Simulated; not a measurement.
Consider 1 ML Cr on Cu(111), fcc site, 1 substrate layers.

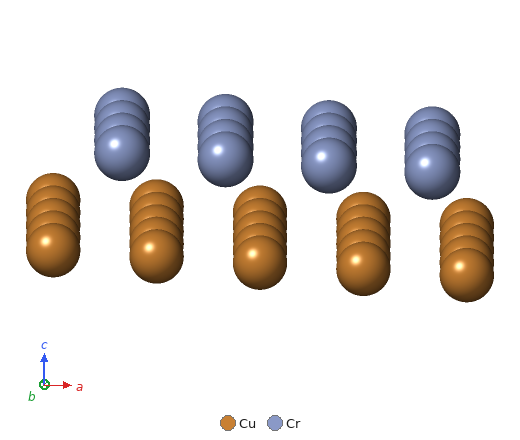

The structure (copper orange, chromium light blue). 4×2×1 cells are drawn. Some periodic images of atoms are drawn too.

The cell holds 4 atoms: 2 Cu and 2 Cr. Cell: a = 2.556 Å, b = 5.112 Å, c = 16.089 Å, α = 90.0°, β = 90.0°, γ = 120.0°. pseudomorphic film on a typed substrate lattice, hard-sphere layer spacings, unrelaxed, 14 A of vacuum. Vacuum lies along c.

```xyz
4
Lattice="2.5562 0.0000 0.0000 -2.5562 4.4275 0.0000 0.0000 0.0000 16.0895" Properties=species:S:1:pos:R:3
Cu    0.0000    0.0000    7.0000
Cu   -1.2781    2.2137    7.0000
Cr    1.2781    0.7379    9.0894
Cr    0.0000    2.9516    9.0894
```

Method: PBE; plane-wave spin-polarised DFT, collinear, PAW, self-consistent single point; PAW set soft_1. Settings: cutoff 420 eV, 20×10×1 k-mesh, Fermi-Dirac occupations, smearing width 0.1 eV, initial order antiferro q=(0,1/2,0) +-, supercell matrix ([1, 0, 0], [0, 2, 0], [0, 0, 1]), start orbitals atoms, PAW set soft 1, starting moments 0 0 2.5 -2.5 μB. Functional: PBE.

Q: Predict the site moment.

Opposed moments of equal size cancel, so the cell has no net moment. Symmetry leaves 2 kinds of site among the 4 atoms, and equivalent atoms carry values of equal size. Of the site moment by atom, the largest in size is 2.49 μB, on Cr3.

Site moment by atom:

```tsv
atom	site moment (μB)
Cu1	0.01
Cu2	-0.01
Cr3	2.49
Cr4	-2.49
```

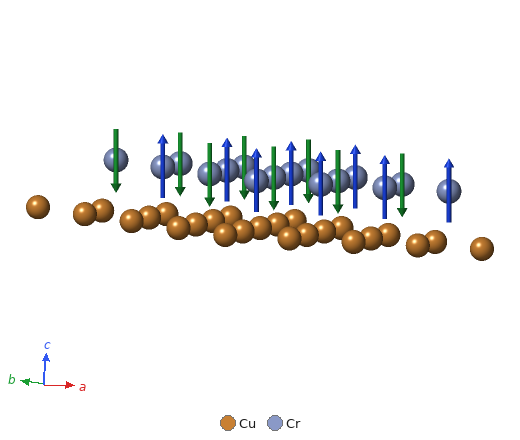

Site moment as arrows, the longest 2.49 μB. Up and down stand for the sign. Arrows give size and sign along the axis of quantisation, drawn up and down the page. The two directions have two colours. 4×2×1 cells are drawn.

[Logs and program files are shortened in this print: banners, set-up blocks, solver, clock and traceback lines can be left out without a mark of their own.]

Measured cost: 73 s on 4 threads of Arm Neoverse V2, shared host (SCF, PBE, spin-polarised, CrCu, 4 atoms, k-mesh 20×10×1, cutoff 420 eV).

[Logs are printed without paths, hosts, clocks, repeated set-up lines and the standing remarks that a program may print on its own settings, such as how far it seeks lower states.]

[Hosts, paths, dates, database ids (printed as entryN), source tags and the programs' standing remarks are cut or masked in the printed files.]

[Where a cell is said to come from a database of computed structures, the database is the Materials Project.]
